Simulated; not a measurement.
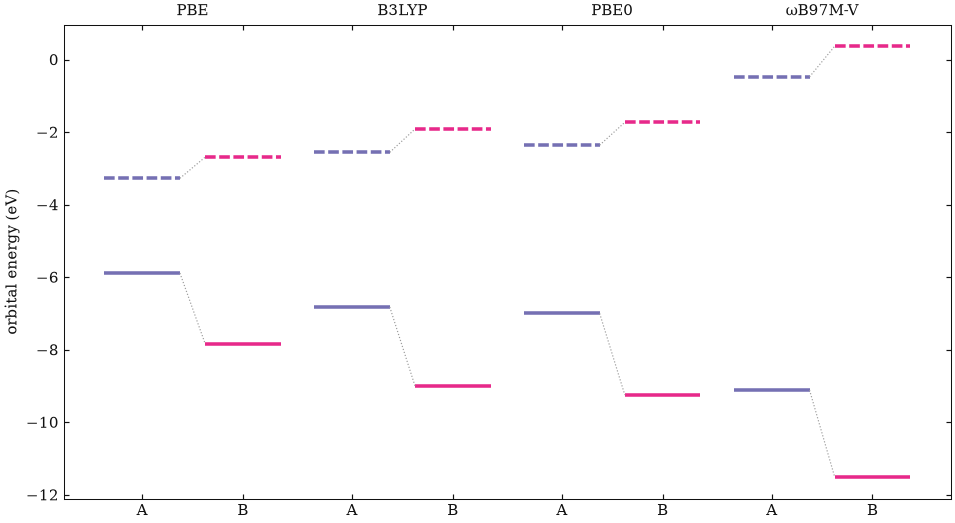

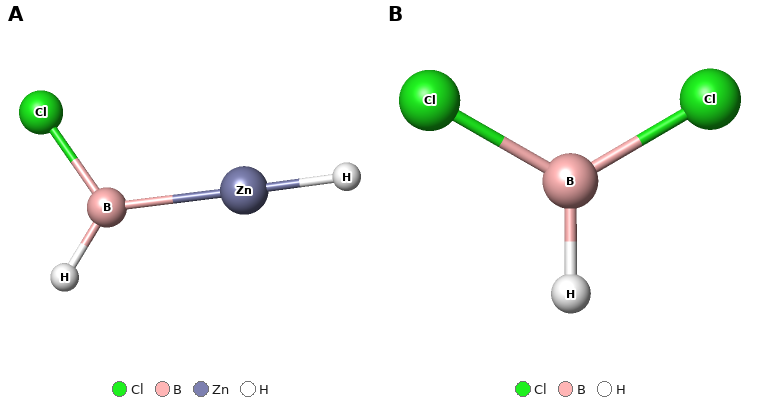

One change: A, ZnBH₂Cl (SMILES Cl[BH][ZnH]), becomes B, BHCl₂ (SMILES ClBCl). ZnH on B is replaced by Cl. HOMO (solid) and LUMO (dashed) computed in def2-TZVPP at PBE0-D4/def2-TZVP geometries, both minima by their frequencies, gas phase. Empty levels above zero depend strongly on the basis.

> What does the change do to HOMO and LUMO?

PBE: the HOMO falls by 1.94 eV, the LUMO rises by 0.58 eV, and the separation goes from 2.62 to 5.14 eV. B3LYP: the HOMO falls by 2.17 eV, the LUMO rises by 0.64 eV, and the separation goes from 4.27 to 7.08 eV. PBE0: the HOMO falls by 2.25 eV, the LUMO rises by 0.63 eV, and the separation goes from 4.64 to 7.52 eV. ωB97M-V: the HOMO falls by 2.40 eV, the LUMO rises by 0.85 eV, and the separation goes from 8.64 to 11.88 eV.

> Do the functionals agree on the effect?

They agree on the direction for both levels; the HOMO shift lies between −2.40 and −1.94 eV and the LUMO shift between 0.58 and 0.85 eV, while the separations themselves differ by up to 6.7 eV between functionals.
